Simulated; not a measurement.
# Zn3As: one candidate structure

Where does Zn3As go from the start given, Cu3Au (L1_2) type (Pm-3m, No. 221)?

Method: DFT PBE, scalar-relativistic, plane waves, PAW.

## (1) The system as given

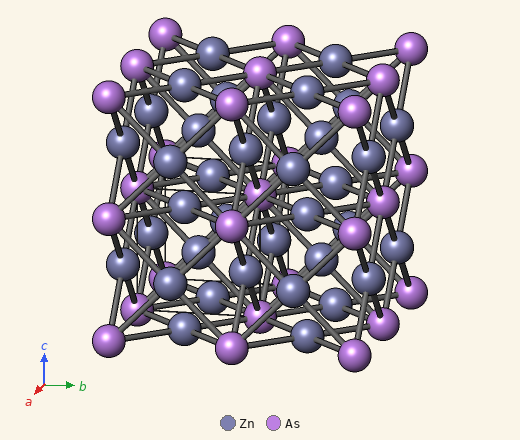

Start, viewed slightly off an axis; zinc blue, arsenic purple. 2×2×2 cells are drawn. Atoms on the faces are drawn again on the opposite ones.

As a file:

```cif
data_structure
_symmetry_space_group_name_H-M 'Pm-3m'
_symmetry_Int_Tables_number 221
_cell_length_a 3.9492
_cell_length_b 3.9492
_cell_length_c 3.9492
_cell_angle_alpha 90.000
_cell_angle_beta 90.000
_cell_angle_gamma 90.000
_cell_volume 61.59
loop_
_atom_site_label
_atom_site_type_symbol
_atom_site_symmetry_multiplicity
_atom_site_Wyckoff_symbol
_atom_site_fract_x
_atom_site_fract_y
_atom_site_fract_z
_atom_site_occupancy
Zn1 Zn 3 c 0.00000 0.50000 0.50000 1
As1 As 1 a 0.00000 0.00000 0.00000 1
```

## (2) Quick check of gap, pressure and forces

input.yaml reads:

```yaml
crystal:
  lattice:
    - [3.9492104158, 0.0, 0.0]
    - [0.0, 3.9492104158, 0.0]
    - [0.0, 0.0, 3.9492104158]
  atoms:
    - { symbol: Zn, position: [0.0, 0.5, 0.5] }
    - { symbol: Zn, position: [0.5, 0.0, 0.5] }
    - { symbol: Zn, position: [0.5, 0.5, 0.0] }
    - { symbol: As, position: [0.0, 0.0, 0.0] }
basis:
  ecutwfc: 420
kpoints:
  mp_grid: { grid: [4, 4, 4] }
hamiltonian:
  xc: pbe
scf:
  occupations: { method: gaussian, width: 0.1 }
  lower_state_search: "off"
output:
  forces: true
  stress: true
  eigenvalues: true
```

Run with:

```sh
$ dft run input.yaml --threads 1 --pin off --max-ram 2560MiB --backend cpu --events-out ev --progress --plain --runs-dir out
```

Output, shortened:

```text
[...]
SCF converged after 7 iterations
Free energy (F): -14812.605656 eV
[...]
E sigma→0 (E₀):  -14812.598931 eV
Entropy (-TS):   -0.013450 eV (-3.363 meV/atom)
Fermi energy:    12.157241 eV
[...]
--- Forces (eV/Å), atoms counted from 1 ---
  atom   1  Zn     0.00000000    -0.00000000     0.00000000
  atom   2  Zn    -0.00000000    -0.00000000     0.00000000
  atom   3  Zn     0.00000000     0.00000000    -0.00000000
  atom   4  As     0.00000000     0.00000000     0.00000000
[...]
--- Stress (GPa, compression-positive) ---
        7.316049       0.000000       0.000000
       -0.000000       7.316049       0.000000
        0.000000       0.000000       7.316049
  P = ⅓ Tr σ = 7.3160 GPa (73.160 kbar)
--- Band table (eV; the first three rows and the last of 10) ---
[...]
```

Wall time 0.8 s (1 thread of Intel Xeon 6975P-C (Granite Rapids), shared host); peak memory 0.35 GiB.

From the probe: pressure 7.3 GPa, largest force 0.00 eV/Å, gap on this mesh none (metal). With stress or forces this large, a rough relaxation on a coarse mesh goes ahead of the careful one.

## (3) Rough relaxation on the coarse mesh

input.yaml, as its differences from that of step 2:

```diff
@@ -23 +23,6 @@
   eigenvalues: true
+relax:
+  adjacent_minimum: "off"
+  f_tol: 0.04
+  max_steps: 70
+  cell: { stress_tol: 0.4 }
```

Run with:

```sh
$ dft run input.yaml --threads 1 --pin off --max-ram 2560MiB --backend cpu --events-out ev --progress --plain --runs-dir out
```

Output, shortened:

```text
Warning: RAYON_NUM_THREADS=1 ignored (pool sized by the plan → 1); use --threads N
[...]
Pseudopotentials: kind: paw
Pseudopotential: Zn, paw, valence charge 12, recommended cutoff 420 eV (normal), Zn.paw
Pseudopotential: As, paw, valence charge 15, recommended cutoff 420 eV (normal), As.paw
Functional definition: PBE
[...]
Crystal: 4 atoms, lattice volume = 61.593 Å³
Basis set: ecut = 420 eV, 1213 PW (Γ), exchange–correlation on 54×54×54 points (8 copies of the dense FFT grid, shifted against one another)
Bands: 31, of which v1, the nominal top of the filled ones, is band 26 counted from 1 (25 counted from 0)
Symmetry: 48 space group operations
Space group: Pm-3m (ITA 221), of the structure as read, at distance tolerance 3.9e-5 Å
k-points: 10 of 64
[...]
SCF iter   1: F=—  HF=-14812.605880 eV  |F-HF|=—  |Δ(HF+E_count)|=         —  Δρ=1.74e-3  dr2=1.82e-3  ethr=1.77e-3  ⟨swp⟩=6.4  Hψ=1417  notcnv=0
[...]
--- Stress (GPa, compression-positive) ---
       -0.070713      -0.000000       0.000000
       -0.000000      -0.070713      -0.000000
        0.000000      -0.000000      -0.070713
  P = ⅓ Tr σ = -0.0707 GPa (-0.707 kbar)
--- Band table (eV; the first three rows and the last of 10) ---
[...]
--- Relaxed structure (2 steps of the walk, 2 accepted, 1 SCFs on fresh bases) ---
  F+E_penalty+E_count = -14812.71927023 eV   max|allowed force component| = 1.164e-29 eV/Å   (the final SCF, on the basis selected at the relaxed cell)
  cell:  # Å, volume = 67.0439 Å³
    - [4.062434870589892, 1.1555579666323415e-33, 6.419766481290786e-34]
    - [3.851859888774472e-34, 4.062434870589892, -1.2839532962581572e-34]
    - [-3.851859888774472e-34, -1.2839532962581572e-34, 4.062434870589892]
  atoms:
    - { symbol: Zn, position: [-2.1335767456156906e-35, 0.5, 0.5] }
    - { symbol: Zn, position: [0.5, 1.0667883728078466e-35, 0.5] }
    - { symbol: Zn, position: [0.5, 0.5, -1.0159889264836625e-35] }
    - { symbol: As, position: [-2.1335767456156914e-35, 2.5399723162091565e-36, 6.095933558901975e-36] }
```

It took 2.8 s on 1 thread of Intel Xeon 6975P-C (Granite Rapids), shared host; peak memory 0.38 GiB.

Step by step:

```
step  energy from step 1 (eV/cell)  largest force component (eV/Å)  pressure (GPa)  volume (Å³)
   1                        0.0000                          0.0000            7.32        61.59
   2                       -0.1099                          0.0000           -0.09        67.04
   3                       -0.1136                          0.0000           -0.07        67.04
```

Step 1 is the start. Step 3 repeats the geometry before it on a plane-wave basis chosen anew for that cell, so its energy need not be comparable with the rows above.

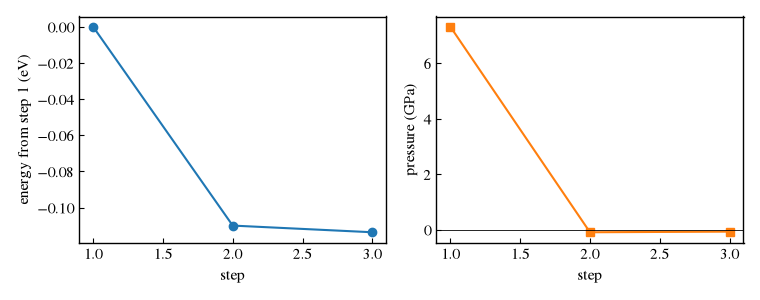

Energy and pressure along the relaxation.

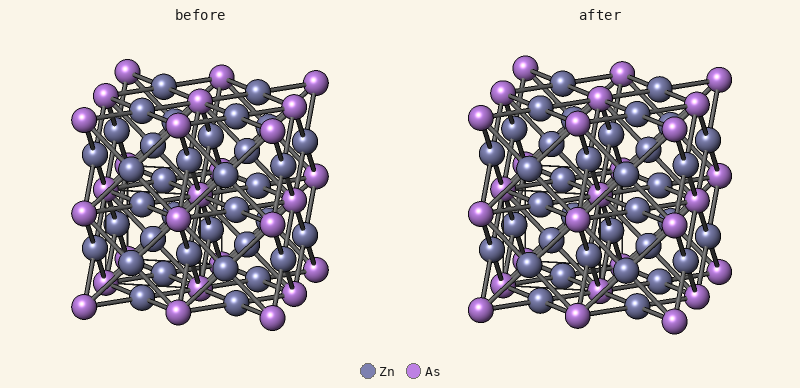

The structure before (left) and after (right) the relaxation, drawn at the same scale.

|  | before | after | change |
| --- | --- | --- | --- |
| a (Å) | 3.949 | 4.062 | +2.9 % |
| b (Å) | 3.949 | 4.062 | +2.9 % |
| c (Å) | 3.949 | 4.062 | +2.9 % |
| volume (Å³/atom) | 15.40 | 16.76 | +8.8 % |
| shortest distance (Å) | 2.793 | 2.873 | +2.9 % |
| space group (0.01 Å) | Pm-3m | Pm-3m | same |

Forces and stress were held to the start's 48 operations: a distortion of lower symmetry was not tested.

## (4) Full relaxation

input.yaml reads:

```yaml
crystal:
  lattice:
    - [4.0624348706, 0.0, 0.0]
    - [0.0, 4.0624348706, 0.0]
    - [0.0, 0.0, 4.0624348706]
  atoms:
    - { symbol: Zn, position: [0.0, 0.5, 0.5] }
    - { symbol: Zn, position: [0.5, 0.0, 0.5] }
    - { symbol: Zn, position: [0.5, 0.5, 0.0] }
    - { symbol: As, position: [0.0, 0.0, 0.0] }
basis:
  ecutwfc: 420
kpoints:
  mp_grid: { grid: [12, 12, 12] }
hamiltonian:
  xc: pbe
scf:
  occupations: { method: gaussian, width: 0.1 }
output:
  forces: true
  stress: true
  eigenvalues: true
relax:
  adjacent_minimum: "off"
  f_tol: 0.01
  max_steps: 80
  cell: { stress_tol: 0.05 }
```

Run with:

```sh
$ dft run input.yaml --threads 1 --pin off --max-ram 2560MiB --backend cpu --events-out ev --progress --plain --runs-dir out
```

Output, shortened:

```text
Warning: RAYON_NUM_THREADS=1 ignored (pool sized by the plan → 1); use --threads N
[...]
[... 4 set-up lines as earlier in the session ...]
[...]
Crystal: 4 atoms, lattice volume = 67.044 Å³
Basis set: ecut = 420 eV, 1357 PW (Γ), exchange–correlation on 60×60×60 points (8 copies of the dense FFT grid, shifted against one another)
Bands: 31, of which v1, the nominal top of the filled ones, is band 26 counted from 1 (25 counted from 0)
[... 1 set-up line as earlier in the session ...]
Space group: Pm-3m (ITA 221), of the structure as read, at distance tolerance 4.1e-5 Å
k-points: 84 of 1728
[...]
SCF iter   1: F=—  HF=-14812.758766 eV  |F-HF|=—  |Δ(HF+E_count)|=         —  Δρ=1.46e-3  dr2=2.59e-3  ethr=1.77e-3  ⟨swp⟩=6.4  Hψ=11896  notcnv=0
[...]
--- Stress (GPa, compression-positive) ---
       -0.000992      -0.000000       0.000000
       -0.000000      -0.000992      -0.000000
        0.000000      -0.000000      -0.000992
  P = ⅓ Tr σ = -0.0010 GPa (-0.010 kbar)
--- Band table (eV; the first three rows and the last of 84) ---
[...]
--- Relaxed structure (3 steps of the walk, 3 accepted, 1 SCFs on fresh bases) ---
  F+E_penalty+E_count = -14812.75834901 eV   max|allowed force component| = 1.170e-29 eV/Å   (the final SCF, on the basis selected at the relaxed cell)
  cell:  # Å, volume = 66.7929 Å³
    - [4.057358727059253, -2.5679065925163143e-34, -2.5679065925163143e-34]
    - [-2.5679065925163143e-34, 4.057358727059253, -6.419766481290786e-35]
    - [-2.5679065925163143e-34, -6.419766481290786e-35, 4.057358727059253]
  atoms:
    - { symbol: Zn, position: [4.784037296078785e-37, 0.5, 0.5] }
    - { symbol: Zn, position: [0.5, 1.118847432615049e-37, 0.5] }
    - { symbol: Zn, position: [0.5, 0.5, 3.086475674863975e-37] }
    - { symbol: As, position: [4.784037296015924e-37, -7.330379727938205e-38, -1.2345902699805961e-37] }
```

It took 20 s on 1 thread of Intel Xeon 6975P-C (Granite Rapids), shared host; peak memory 0.49 GiB.

Step by step:

| step | energy from step 1 (eV/cell) | largest force component (eV/Å) | pressure (GPa) | volume (Å³) |
| --- | --- | --- | --- | --- |
| 1 | 0.0000 | 0.0000 | -0.27 | 67.04 |
| 2 | -0.0004 | 0.0000 | 0.07 | 66.73 |
| 3 | -0.0004 | 0.0000 | 0.00 | 66.79 |
| 4 | -0.0002 | 0.0000 | 0.00 | 66.79 |

Step 1 is the start. Step 4 repeats the geometry before it on a plane-wave basis chosen anew for that cell, so its energy need not be comparable with the rows above.

|  | before | after | change |
| --- | --- | --- | --- |
| a (Å) | 4.062 | 4.057 | -0.1 % |
| b (Å) | 4.062 | 4.057 | -0.1 % |
| c (Å) | 4.062 | 4.057 | -0.1 % |
| volume (Å³/atom) | 16.76 | 16.70 | -0.4 % |
| shortest distance (Å) | 2.873 | 2.869 | -0.1 % |
| space group (0.01 Å) | Pm-3m | Pm-3m | same |

Forces and stress were held to the start's 48 operations: a distortion of lower symmetry was not tested.

## (5) Reference for the rattle test

input.yaml reads:

```yaml
crystal:
  lattice:
    - [-4.0573587271, 0.0, 0.0]
    - [0.0, 0.0, -4.0573587271]
    - [0.0, -8.1147174541, 0.0]
  atoms:
    - { symbol: Zn, position: [1.0, 0.5, 0.75] }
    - { symbol: Zn, position: [1.0, 0.5, 0.25] }
    - { symbol: Zn, position: [0.5, 0.5, 1.0] }
    - { symbol: Zn, position: [0.5, 0.5, 0.5] }
    - { symbol: Zn, position: [0.5, 1.0, 0.75] }
    - { symbol: Zn, position: [0.5, 1.0, 0.25] }
    - { symbol: As, position: [1.0, 1.0, 0.5] }
    - { symbol: As, position: [1.0, 1.0, 1.0] }
basis:
  ecutwfc: 420
kpoints:
  mp_grid: { grid: [6, 6, 4] }
hamiltonian:
  xc: pbe
scf:
  occupations: { method: gaussian, width: 0.1 }
output:
  forces: true
  stress: true
  eigenvalues: true
```

Run with:

```sh
$ dft run input.yaml --threads 1 --pin off --max-ram 2560MiB --backend cpu --events-out ev --progress --plain --runs-dir out
```

Output, shortened:

```text
Warning: RAYON_NUM_THREADS=1 ignored (pool sized by the plan → 1); use --threads N
[...]
[... 4 set-up lines as earlier in the session ...]
[...]
Crystal: 8 atoms, lattice volume = 133.586 Å³
Basis set: ecut = 420 eV, 2587 PW (Γ), exchange–correlation on 60×60×120 points (8 copies of the dense FFT grid, shifted against one another)
Bands: 62, of which v1, the nominal top of the filled ones, is band 51 counted from 1 (50 counted from 0)
Symmetry: 32 space group operations
Space group: Pm-3m (ITA 221), of the structure as read, at distance tolerance 5.1e-5 Å
k-points: 30 of 144
[...]
SCF iter   1: F=—  HF=-29625.505329 eV  |F-HF|=—  |Δ(HF+E_count)|=         —  Δρ=1.27e-3  dr2=1.53e-3  ethr=1.77e-3  ⟨swp⟩=6.5  Hψ=7683  notcnv=0  defer=24
[...]
SCF converged after 7 iterations
Free energy (F): -29625.505223 eV
[...]
E sigma→0 (E₀):  -29625.501000 eV
Entropy (-TS):   -0.008446 eV (-1.056 meV/atom)
Fermi energy:    11.051950 eV
[...]
--- Forces (eV/Å), atoms counted from 1 ---
  atom   1  Zn     0.00000000     0.00000000     0.00000000
  atom   2  Zn     0.00000000     0.00000000     0.00000000
  atom   3  Zn    -0.00000000     0.00000000    -0.00000000
  atom   4  Zn    -0.00000000     0.00000000    -0.00000000
  atom   5  Zn     0.00000000     0.00000000     0.00000000
  atom   6  Zn     0.00000000     0.00000000     0.00000000
  atom   7  As    -0.00000000     0.00000000     0.00000000
  atom   8  As    -0.00000000     0.00000000    -0.00000000
[...]
--- Stress (GPa, compression-positive) ---
        0.470591       0.000000       0.000000
        0.000000      -1.122853       0.000000
        0.000000       0.000000       0.470591
  P = ⅓ Tr σ = -0.0606 GPa (-0.606 kbar)
--- Band table (eV; the first three rows and the last of 30) ---
[...]
```

Run time: 6.9 s. Hardware: 1 thread of Intel Xeon 6975P-C (Granite Rapids), shared host; peak memory 0.55 GiB.

The cell is 2 times the relaxed one, so that distortions of longer period can show.

(Continued in part 2 of 2.)
